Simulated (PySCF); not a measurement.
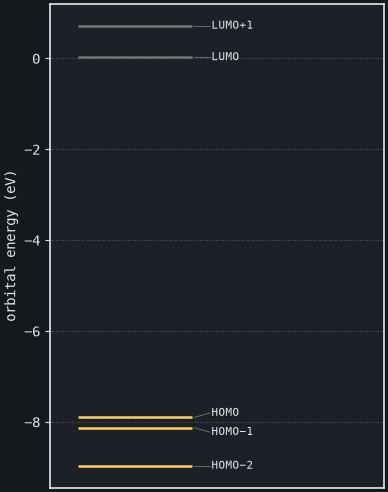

Kohn-Sham orbital energies near the frontier, PBE0/def2-SVPD with PySCF 2.14.0, at a GFN2-xTB geometry (no frequency check), isolated molecule; empty levels in grey, levels within 0.03 eV side by side.

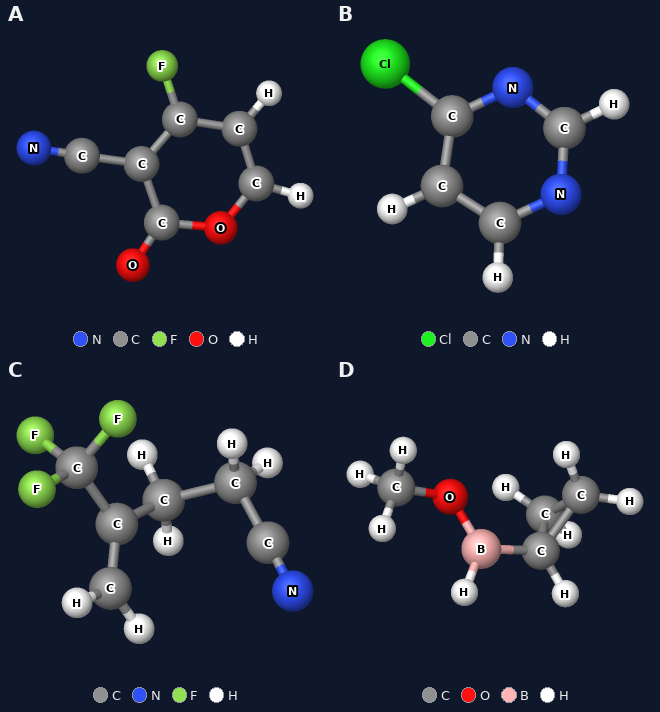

### Which molecule has this level scheme? The candidates are drawn in the second picture.

Structure D, C₄H₉BO, SMILES COBC1CC1. HOMO −7.90 eV, LUMO 0.03 eV, separation 7.92 eV.

Caveats: the tight-binding geometry is rougher than a DFT one and adds to the error; one conformer of a flexible molecule; empty levels above zero depend strongly on the basis.

Cost: 4 timed runs behind this (TDDFT PBE0/def2-SVPD; inputs of 10 to 16 atoms) needed 16 to 41 s of wall time each, on one thread of various AMD EPYC and Arm Neoverse processors. The hosts were shared, so the times are rough.
